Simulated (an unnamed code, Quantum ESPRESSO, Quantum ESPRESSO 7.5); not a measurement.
**Ballistic transmission: B chain with one bond drawn out by 1.0 Å**

Aim: the zero-bias transmission with pwcond for this junction: B chain with one bond drawn out by 1.0 Å.

Method: plane-wave DFT, PBE, GBRV ultrasoft pseudopotentials (cross-check by the unnamed code with PAW datasets), in Quantum ESPRESSO 7.5.

**1. The starting structure**

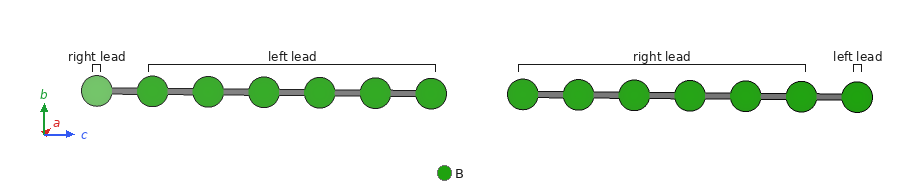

The cell as given, from the side, with the c axis across the page (boron green). Some periodic images of atoms are drawn too.

The cell holds 12 atoms: 12 B. Its edges and angles: a = 7.500 Å, b = 7.500 Å, c = 19.600 Å, α = 90.0°, β = 90.0°, γ = 90.0°. Regions: left lead, 6 atoms (6 B); right lead, 6 atoms (6 B). Vacuum lies along a and b. The structure is stacked along c, and the current runs across the ab planes.

**2. Self-consistent run**

One periodic cell holds a stretch of lead, the junction and more lead; the atoms stay as built.

Input file scf.in:

```
&control
  prefix = 'scf'
  outdir = './out'
  pseudo_dir = './pseudo'
  calculation = 'scf'
  tprnfor = .true.
/
&system
  ibrav = 0
  nat = 12
  ntyp = 1
  ecutwfc = 34
  ecutrho = 170
  occupations = 'smearing'
  smearing = 'mv'
  degauss = 0.01
/
&electrons
  conv_thr = 1e-07
  mixing_beta = 0.25
  electron_maxstep = 120
  mixing_mode = 'local-TF'
/
ATOMIC_SPECIES
  B   10.8100  b_pbe_v1.4.uspp.F.UPF
CELL_PARAMETERS angstrom
  7.50000000000000 0.00000000000000 0.00000000000000
  0.00000000000000 7.50000000000000 0.00000000000000
  0.00000000000000 0.00000000000000 19.60000000000000
ATOMIC_POSITIONS crystal
  B   0.500000000000 0.500000000000 0.000000000000
  B   0.500000000000 0.500000000000 0.079081632653
  B   0.500000000000 0.500000000000 0.158163265306
  B   0.500000000000 0.500000000000 0.237244897959
  B   0.500000000000 0.500000000000 0.316326530612
  B   0.500000000000 0.500000000000 0.395408163265
  B   0.500000000000 0.500000000000 0.525510204082
  B   0.500000000000 0.500000000000 0.604591836735
  B   0.500000000000 0.500000000000 0.683673469388
  B   0.500000000000 0.500000000000 0.762755102041
  B   0.500000000000 0.500000000000 0.841836734694
  B   0.500000000000 0.500000000000 0.920918367347
K_POINTS automatic
  1 1 3 0 0 0
```

Command:

```sh
> OMP_NUM_THREADS=1 mpirun -n 2 pw.x -nk 1 -in scf.in > scf.out
```

Log:

```text
Program PWSCF v.7.5 starts
[citation notice left out]

     Parallel version (MPI & OpenMP), running on       2 processor cores
     Number of MPI processes:                 2
     Threads/MPI process:                     1

     MPI processes distributed on     1 nodes
[...]
Current dimensions of program PWSCF are:
     Max number of different atomic species (ntypx) = 10
     Max number of k-points (npk) =  40000
     Max angular momentum in pseudopotentials (lmaxx) =  4
     Message from routine setup:
     using ibrav=0 with symmetry is DISCOURAGED, use correct ibrav instead

     R & G space division:  proc/nbgrp/npool/nimage =       2
     Subspace diagonalization in iterative solution of the eigenvalue problem:
     a serial algorithm will be used

     Parallelization info
     --------------------
     sticks:   dense  smooth     PW     G-vecs:    dense   smooth      PW
     Min        1354    1088    276               139276    99656   12812
     Max        1355    1089    277               139289    99665   12817
     Sum        2709    2177    553               278565   199321   25629

     Using Slab Decomposition

     bravais-lattice index     =            0
     lattice parameter (alat)  =      14.1729  a.u.
     unit-cell volume          =    7440.0388 (a.u.)^3
     number of atoms/cell      =           12
     number of atomic types    =            1
     number of electrons       =        36.00
     number of Kohn-Sham states=           22
     kinetic-energy cutoff     =      34.0000  Ry
     charge density cutoff     =     170.0000  Ry
     scf convergence threshold =      1.0E-07
     mixing beta               =       0.2500
     number of iterations used =            8  local-TF  mixing
     Exchange-correlation=  SLA  PW   PBX  PBC
                           (   1   4   3   4   0   0   0)

     celldm(1)=  14.172946  celldm(2)=   0.000000  celldm(3)=   0.000000
     celldm(4)=   0.000000  celldm(5)=   0.000000  celldm(6)=   0.000000

     crystal axes: (cart. coord. in units of alat)
               a(1) = (   1.000000   0.000000   0.000000 )
               a(2) = (   0.000000   1.000000   0.000000 )
               a(3) = (   0.000000   0.000000   2.613333 )

     reciprocal axes: (cart. coord. in units 2 pi/alat)
               b(1) = (  1.000000  0.000000  0.000000 )
               b(2) = (  0.000000  1.000000  0.000000 )
               b(3) = (  0.000000  0.000000  0.382653 )

     PseudoPot. # 1 for B  read from file:
     ./pseudo/b_pbe_v1.4.uspp.F.UPF
     Pseudo is Ultrasoft + core correction, Zval =  3.0
     Generated by new atomic code, or converted to UPF format
     Using radial grid of  781 points,  4 beta functions with:
                l(1) =   0
                l(2) =   0
                l(3) =   1
                l(4) =   1
     Q(r) pseudized with  8 coefficients,  rinner =    1.100   1.100   1.100

     atomic species   valence    mass     pseudopotential
     B                 3.00    10.81000     B ( 1.00)

      8 Sym. Ops. (no inversion) found

   Cartesian axes

     site n.     atom                  positions (alat units)
         1        B      tau(   1) = (   0.5000000   0.5000000   0.0000000  )
         2        B      tau(   2) = (   0.5000000   0.5000000   0.2066667  )
         3        B      tau(   3) = (   0.5000000   0.5000000   0.4133333  )
         4        B      tau(   4) = (   0.5000000   0.5000000   0.6200000  )
         5        B      tau(   5) = (   0.5000000   0.5000000   0.8266667  )
         6        B      tau(   6) = (   0.5000000   0.5000000   1.0333333  )
         7        B      tau(   7) = (   0.5000000   0.5000000   1.3733333  )
         8        B      tau(   8) = (   0.5000000   0.5000000   1.5800000  )
         9        B      tau(   9) = (   0.5000000   0.5000000   1.7866667  )
        10        B      tau(  10) = (   0.5000000   0.5000000   1.9933333  )
        11        B      tau(  11) = (   0.5000000   0.5000000   2.2000000  )
        12        B      tau(  12) = (   0.5000000   0.5000000   2.4066667  )

     number of k points=     2  Marzari-Vanderbilt smearing, width (Ry)=  0.0100
                       cart. coord. in units 2pi/alat
        k(    1) = (   0.0000000   0.0000000   0.0000000), wk =   0.6666667
        k(    2) = (   0.0000000   0.0000000   0.1275510), wk =   1.3333333

     Dense  grid:   278565 G-vectors     FFT dimensions: (  60,  60, 160)

     Smooth grid:   199321 G-vectors     FFT dimensions: (  54,  54, 144)

     Estimated max dynamical RAM per process >     273.20 MB

     Estimated total dynamical RAM >     546.40 MB

     Initial potential from superposition of free atoms

     starting charge      35.9966, renormalised to      36.0000

     negative rho (up, down):  4.461E-07 0.000E+00
     Starting wfcs are   48 randomized atomic wfcs

     total cpu time spent up to now is        1.4 secs

     per-process dynamical memory:   105.1 Mb

     Self-consistent Calculation

     iteration #  1     ecut=    34.00 Ry     beta= 0.25
     Davidson diagonalization with overlap
     ethr =  1.00E-02,  avg # of iterations =  2.0

     total cpu time spent up to now is        3.8 secs

     total energy              =     -75.40592855 Ry
     estimated scf accuracy    <       2.29716177 Ry

     iteration #  2     ecut=    34.00 Ry     beta= 0.25
[...]
Minimization algorithm failed to find Fermi energy: reverting to bisection
     Possible cause: smearing is larger than the electronic band-gap.

[...]
total energy              =     -74.77419071 Ry
     estimated scf accuracy    <       1.57385979 Ry

     iteration #  3     ecut=    34.00 Ry     beta= 0.25
[...]
Minimization algorithm failed to find Fermi energy: reverting to bisection
     Possible cause: smearing is larger than the electronic band-gap.

[...]
total energy              =     -75.01053627 Ry
     estimated scf accuracy    <       0.37869071 Ry

     iteration #  4     ecut=    34.00 Ry     beta= 0.25
[...]
total energy              =     -74.96425335 Ry
     estimated scf accuracy    <       0.22748563 Ry

     iteration #  5     ecut=    34.00 Ry     beta= 0.25
[...]
total energy              =     -74.94637569 Ry
     estimated scf accuracy    <       0.10516124 Ry

     iteration #  6     ecut=    34.00 Ry     beta= 0.25
[...]
iteration #  9     ecut=    34.00 Ry     beta= 0.25
[...]
Minimization algorithm failed to find Fermi energy: reverting to bisection
     Possible cause: smearing is larger than the electronic band-gap.

[...]
total energy              =     -74.95918027 Ry
     estimated scf accuracy    <       0.01050183 Ry

     iteration # 10     ecut=    34.00 Ry     beta= 0.25
[...]
Minimization algorithm failed to find Fermi energy: reverting to bisection
     Possible cause: smearing is larger than the electronic band-gap.

     negative rho (up, down):  2.578E-04 0.000E+00

[...]
total energy              =     -74.95924479 Ry
     estimated scf accuracy    <       0.00544805 Ry

     iteration # 11     ecut=    34.00 Ry     beta= 0.25
[...]
negative rho (up, down):  2.956E-05 0.000E+00

[...]
total energy              =     -74.96000097 Ry
     estimated scf accuracy    <       0.00623009 Ry

     iteration # 12     ecut=    34.00 Ry     beta= 0.25
[...]
negative rho (up, down):  4.117E-05 0.000E+00

[...]
total energy              =     -74.95973645 Ry
     estimated scf accuracy    <       0.00437381 Ry

     iteration # 13     ecut=    34.00 Ry     beta= 0.25
[...]
Minimization algorithm failed to find Fermi energy: reverting to bisection
     Possible cause: smearing is larger than the electronic band-gap.

     negative rho (up, down):  3.953E-07 0.000E+00

[...]
total energy              =     -74.95970122 Ry
     estimated scf accuracy    <       0.00098528 Ry

     iteration # 14     ecut=    34.00 Ry     beta= 0.25
[...]
Minimization algorithm failed to find Fermi energy: reverting to bisection
     Possible cause: smearing is larger than the electronic band-gap.

     negative rho (up, down):  3.790E-06 0.000E+00

[...]
total energy              =     -74.96001914 Ry
     estimated scf accuracy    <       0.00055105 Ry

[...]
iteration # 22     ecut=    34.00 Ry     beta= 0.25
[...]
Minimization algorithm failed to find Fermi energy: reverting to bisection
     Possible cause: smearing is larger than the electronic band-gap.

     negative rho (up, down):  3.855E-07 0.000E+00

[...]
total energy              =     -74.96005329 Ry
     estimated scf accuracy    <       0.00001635 Ry

     iteration # 23     ecut=    34.00 Ry     beta= 0.25
[...]
Minimization algorithm failed to find Fermi energy: reverting to bisection
     Possible cause: smearing is larger than the electronic band-gap.

[...]
total energy              =     -74.96005615 Ry
     estimated scf accuracy    <       0.00004292 Ry

     iteration # 24     ecut=    34.00 Ry     beta= 0.25
[...]
Minimization algorithm failed to find Fermi energy: reverting to bisection
     Possible cause: smearing is larger than the electronic band-gap.

     negative rho (up, down):  2.035E-05 0.000E+00

[...]
total energy              =     -74.96006351 Ry
     estimated scf accuracy    <       0.00000093 Ry

     iteration # 25     ecut=    34.00 Ry     beta= 0.25
[...]
Minimization algorithm failed to find Fermi energy: reverting to bisection
     Possible cause: smearing is larger than the electronic band-gap.

     negative rho (up, down):  5.944E-06 0.000E+00

[...]
total energy              =     -74.96006400 Ry
     estimated scf accuracy    <       0.00000319 Ry

     iteration # 26     ecut=    34.00 Ry     beta= 0.25
[...]
Minimization algorithm failed to find Fermi energy: reverting to bisection
     Possible cause: smearing is larger than the electronic band-gap.

     negative rho (up, down):  4.793E-06 0.000E+00

[...]
total energy              =     -74.96006332 Ry
     estimated scf accuracy    <       0.00000310 Ry

     iteration # 27     ecut=    34.00 Ry     beta= 0.25
[...]
Minimization algorithm failed to find Fermi energy: reverting to bisection
     Possible cause: smearing is larger than the electronic band-gap.

     negative rho (up, down):  2.490E-06 0.000E+00

[...]
total energy              =     -74.96006331 Ry
     estimated scf accuracy    <       0.00000030 Ry

     iteration # 28     ecut=    34.00 Ry     beta= 0.25
[...]
Minimization algorithm failed to find Fermi energy: reverting to bisection
     Possible cause: smearing is larger than the electronic band-gap.

     negative rho (up, down):  2.928E-06 0.000E+00

[...]
total energy              =     -74.96006326 Ry
     estimated scf accuracy    <       0.00000253 Ry

     iteration # 29     ecut=    34.00 Ry     beta= 0.25
[...]
Minimization algorithm failed to find Fermi energy: reverting to bisection
     Possible cause: smearing is larger than the electronic band-gap.

     negative rho (up, down):  1.281E-06 0.000E+00

[...]
End of self-consistent calculation

          k = 0.0000 0.0000 0.0000 ( 24917 PWs)   bands (ev):

   -12.6157 -12.4399 -12.2281 -11.8587 -11.4360 -10.6944 -10.0867  -9.1738
    -8.5382  -7.7521  -7.3543  -6.5672  -5.4075  -5.4075  -5.1203  -5.1203
    -4.8425  -4.8425  -4.1441  -4.1441  -3.6065  -3.6065

          k = 0.0000 0.0000 0.1276 ( 24913 PWs)   bands (ev):

   -12.6075 -12.4707 -12.1623 -11.9388 -11.3637 -10.7741  -9.9941  -9.2840
    -8.4047  -7.8803  -7.2888  -6.5761  -5.3915  -5.3915  -5.1854  -5.1854
    -4.7135  -4.7135  -4.3237  -4.3237  -3.4040  -3.4040

     the Fermi energy is    -4.5983 ev

!    total energy              =     -74.96006344 Ry
     estimated scf accuracy    <       0.00000006 Ry
     smearing contrib. (-TS)   =       0.00321505 Ry
     internal energy E=F+TS    =     -74.96327849 Ry

     The total energy is F=E-TS. E is the sum of the following terms:
     one-electron contribution =    -111.18582193 Ry
     hartree contribution      =      60.12926372 Ry
     xc contribution           =     -33.05560056 Ry
     ewald contribution        =       9.14888028 Ry

     convergence has been achieved in  29 iterations

     negative rho (up, down):  1.281E-06 0.000E+00

     Forces acting on atoms (cartesian axes, Ry/au):

     atom    1 type  1   force =     0.00000000    0.00000000   -0.00836936
     atom    2 type  1   force =     0.00000000    0.00000000   -0.01310292
     atom    3 type  1   force =     0.00000000    0.00000000    0.00948656
     atom    4 type  1   force =     0.00000000    0.00000000    0.03279188
     atom    5 type  1   force =     0.00000000    0.00000000   -0.02571370
     atom    6 type  1   force =     0.00000000    0.00000000    0.13240466
     atom    7 type  1   force =     0.00000000    0.00000000   -0.13250128
     atom    8 type  1   force =     0.00000000    0.00000000    0.02534326
     atom    9 type  1   force =     0.00000000    0.00000000   -0.03261757
     atom   10 type  1   force =     0.00000000    0.00000000   -0.00917568
     atom   11 type  1   force =     0.00000000    0.00000000    0.01283981
     atom   12 type  1   force =     0.00000000    0.00000000    0.00861436

     Total force =     0.197953     Total SCF correction =     0.000289

[...]
=------------------------------------------------------------------------------=
   JOB DONE.
=------------------------------------------------------------------------------=
```

Wall time 61 s (2 MPI ranks of Arm Neoverse V1, shared host); peak memory 0.55 GiB.

This step gave:

| Quantity | Value |
| --- | --- |
| free energy | -1019.8836 eV |
| Fermi energy | -4.598 eV |

The program's own clock; routines nest. Time by routine:

```tsv
routine	wall time (s)	calls
PWSCF	59.99	1
electrons	58	1
c_bands	25.72	29
cegterg	25.01	58
h_psi	21.36	195
fftw	20.41	7390
vloc_psi	18.04	195
mix_rho	17.55	29
ffts	11.14	2861
sum_band	8.27	29
newd	3.3	30
v_of_rho	3.08	30
calbec	2.38	261
fft	1.82	399
```

The run needed 29 iterations to bring the estimated error under 1e-07 Ry; the largest force on any atom, held or free, is 3.41 eV/Å.

(Continued in part 2 of 5.)

[Logs are printed without paths, hosts, clocks, repeated set-up lines and the standing remarks that a program may print on its own settings, such as how far it seeks lower states.]

[Hosts, paths, dates, database ids (printed as entryN), source tags and the programs' standing remarks are cut or masked in the printed files.]

[Maps of the electrostatic potential energy from the unnamed code leave out the sawtooth potential of an applied field or a dipole correction, so their vacuum need not be flat; planar profiles and work functions include it.]
